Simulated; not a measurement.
C2H3NOTe: several calculations on one system

Part 1: Relaxation

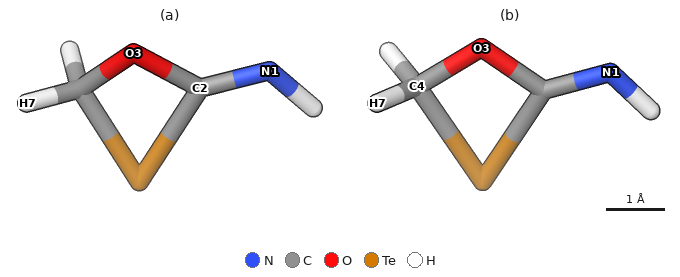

The structure of C2H3NOTe before (left) and after (right) a relaxation, at one scale.

The picture is a stick view, seen at a tilt.

The run was meant to prepare an end point of a later path (torsion) calculation, from a guessed geometry; whether the relaxed structure still is that end point isn't judged here.

Theory: RKS PBE0-D4/def2-SVP. Settings: no spin polarisation; force threshold 0.015 eV/Å; at most 40 steps.

### Summarise the run.

Over 6 accepted moves (7 points after the start) the energy falls by 80.0 kJ/mol. The largest force component goes from 3.5 to 0.0063 eV/Å. The line search rejected the trial step at point 4 of the run, counted from 0. The largest moves after the best rigid fit, 0.38 Å, are those of O and H atoms. By element the largest moves are H 0.38 Å, O 0.37 Å, Te 0.24 Å, C 0.14 Å, N 0.10 Å. Some distances before and after: C–Te 2.029 → 2.176 Å, H–N 1.121 → 1.016 Å, C–O 1.412 → 1.348 Å, C–H 1.134 → 1.099 Å. Among the angles between lasting bonds that change: C–O–C 98.3° → 107.3°, N–C–O 131.0° → 123.9°, O–C–Te 101.7° → 94.9°.

Part 2: Relaxation

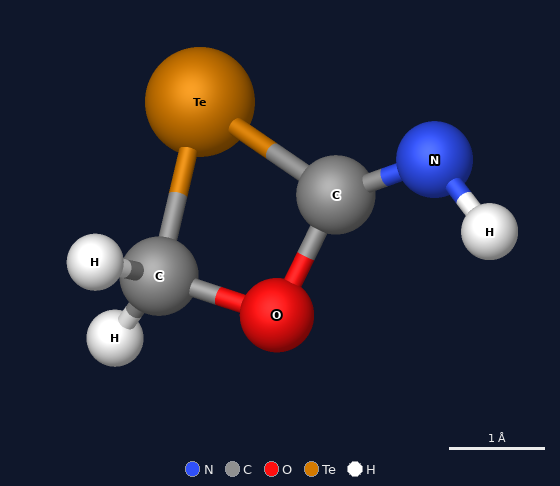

C$_{2}$H$_{3}$NOTe, before the relaxation. Style: ball-and-stick. Shown at a tilt.

The run was meant to prepare an end point of a later path (torsion) calculation, from a guessed geometry; whether the relaxed structure still is that end point isn't judged here.

These are results of an electronic-structure code, RKS PBE0-D4/def2-SVP, not measurements.

Input
```yaml
crystal:
  periodic: [false, false, false]
  atoms:
    - { symbol: "N", position_ang: [-0.6325, 1.3905, 1.3982] }
    - { symbol: C, position_ang: [-0.1377, 0.6216, 0.5432] }
    - { symbol: O, position_ang: [-0.24297, 0.61231, -0.86496] }
    - { symbol: C, position_ang: [0.82347, -0.23344, -1.1412] }
    - { symbol: Te, position_ang: [1.08814, -1.15965, 0.64451] }
    - { symbol: H, position_ang: [-1.2786, 2.2363, 1.0452] }
    - { symbol: H, position_ang: [0.6737, -0.91431, -1.95468] }
    - { symbol: H, position_ang: [1.73271, 0.41743, -1.32968] }
basis:
  gaussian: { orbitals: def2-SVP }
hamiltonian:
  xc: pbe0
  dispersion: d4
relax:
  f_tol: 0.015
  max_steps: 40
```

Launched with:
```bash
dft run input.yaml --threads 2 --pin off --max-ram 3072MiB --backend cpu --events-out ev --progress --plain --runs-dir out
```

### Predict the outcome.

The largest move after the best rigid fit is that of O3, 0.37 Å. Largest moves by element: O 0.37 Å, H 0.33 Å, N 0.21 Å, Te 0.17 Å, C 0.10 Å. Among the contacts that change: C4–Te5 2.029 → 2.182 Å, N1–H6 1.121 → 1.024 Å, C2–O3 1.412 → 1.359 Å, C4–H8 1.134 → 1.099 Å. Bond angles that change, for instance: C2–O3–C4 98.3° → 106.6°, O3–C4–Te5 101.7° → 94.0°, C2–N1–H6 118.4° → 112.2°. Over 6 accepted moves (8 points after the start) the energy falls by 16.6 kcal/mol. The largest force component goes from 2.7 to 0.0024 eV/Å. The line search rejected the trial steps at points 3, 5 of the run, counted from 0. The run took 21 s on 2 threads of Intel(R) Xeon(R) Platinum 8488C (Sapphire Rapids) (shared host), peak memory 0.24 GiB.

History of the run:

```
step  E − E(0), kcal/mol  largest force component, eV/Å      note
   0                0.00                         2.6539          
   1              -13.92                         1.3697          
   2              -15.90                         0.6337          
   3              -13.83                         1.3229  rejected
   4              -16.38                         0.3920          
   5              -14.49                         1.7608  rejected
   6              -16.60                         0.0426          
   7              -16.61                         0.0171          
   8              -16.61                         0.0024
```

Final geometry:

```xyz
8

N    -0.8223    1.2972    1.4085
C    -0.1400    0.6438    0.5989
O     0.0271    0.8322   -0.7368
C     0.9043   -0.1892   -1.1849
Te    1.1211   -1.0817    0.7947
H    -1.3106    2.0789    0.9615
H     0.4111   -0.8444   -1.9158
H     1.8355    0.2340   -1.5856
```

The end point in the same view:

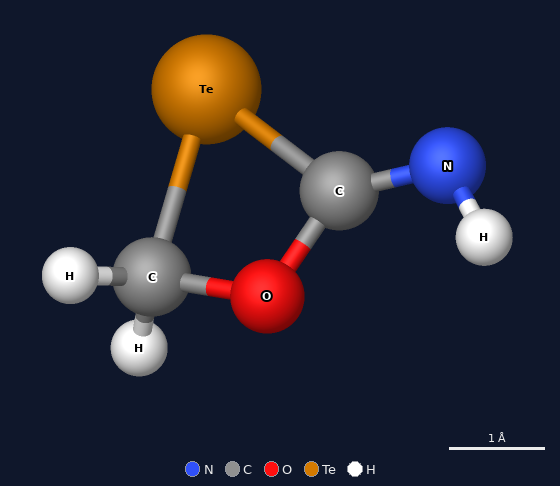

Part 3: Path

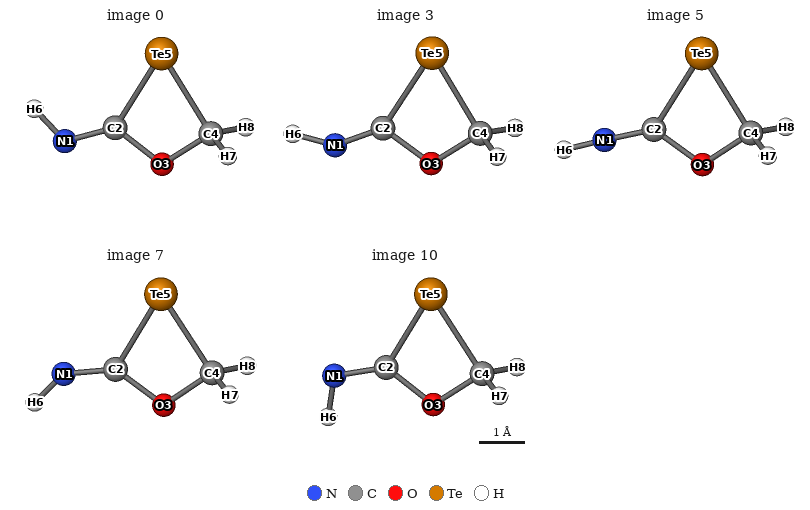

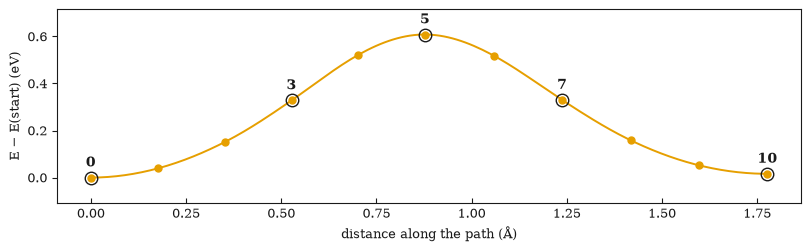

A nudged-elastic-band calculation for C2H3NOTe. Images are numbered from 0 (start) to 10 (end). Style: ball-and-stick. Shown at a tilt.

All numbers below come from RKS PBE0-D4/def2-SVP. Set-up: 9 movable images; climbing image; force threshold 0.05 eV/Å; iteration limit 60; starting path by image-dependent pair potential.

What happens along the path, and what is the barrier?

Answer. The motion is an in-plane inversion: the angle C2–N1–H6 opens from 114° to 178° on the way and closes on the other side (112° at the end). No bond forms or breaks between the ends. Bond angles that change up to the highest image, for instance: C2–N1–H6 114.1° → 178.4°, N1–C2–O3 123.9° → 128.9°. The energy climbs by 0.61 eV to image 5 and then falls by 0.59 eV, so the end point sits at +0.02 eV. The band converged in 7 iterations. The largest component of the band force went from 1.6 to 0.018 eV/Å. The climbing image converged on the top of the path. Its vibrational analysis gives one imaginary mode (786i cm⁻¹), as a transition state must have.
